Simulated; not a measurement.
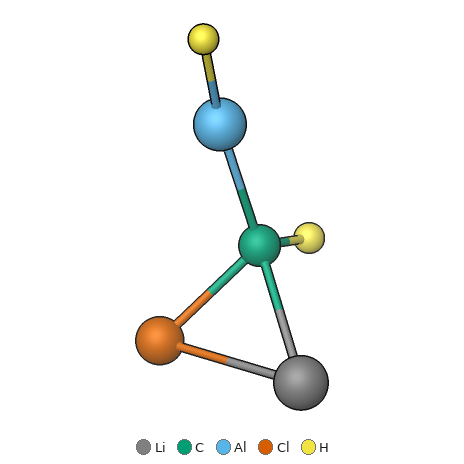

Rendered structure (ball-and-stick style). Every bond is drawn as one stick, whatever its order.

State: charge +1, singlet. The computed structure is the end point of a PBE-D4/def2-SVP optimisation. No frequency run is at hand to confirm it as a minimum.

What does the picture show?

Formula CH₂AlClLi⁺. The point group is C1.

Run time: the calculation behind this (6 atoms in its input) took 25 s of wall time on 2 threads of Intel Xeon 6975P-C. The host was shared, so the time is rough. The program was a development build.
